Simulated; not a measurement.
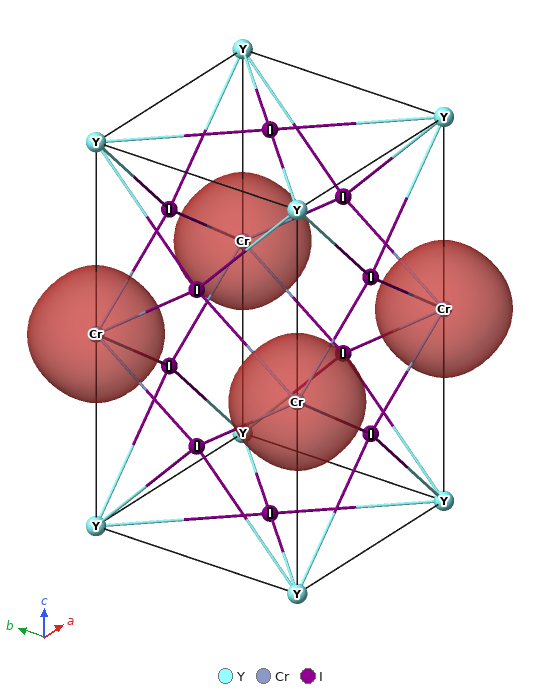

Figure 1: YCrI5. Isosurface of the spin density at +0.04 e/Å³ (red), seen at an oblique angle. Sticks mark near contacts.

Space group P4/mmm; a structure generated by program, which may or may not match a known phase; spin-polarised.

Level of theory: DFT PBE, scalar-relativistic, plane waves, PAW.

Core electrons are frozen (PAW), and the valence fields are smoothed inside the atomic spheres.

Which atoms carry the moments, and with what signs?

Answer. The largest spin moments sit on Cr: +4.1 μB in one cell of 7 atoms, with smaller moments on other sites: Y (up to +0.16 μB) and I (up to −0.08 μB): parallel main moments, as they must be, since the calculation's own cell holds one magnetic site. The cell of the calculation (7 atoms) carries 4.3 μB of net spin moment.

Run time: the PBE cell relaxation behind this (7 atoms in its input) took 5.3 min (wall time) on one thread of AMD EPYC 7B13 (Zen 3), with a peak memory of 1.2 GiB. The host was shared, and the program was a development build.
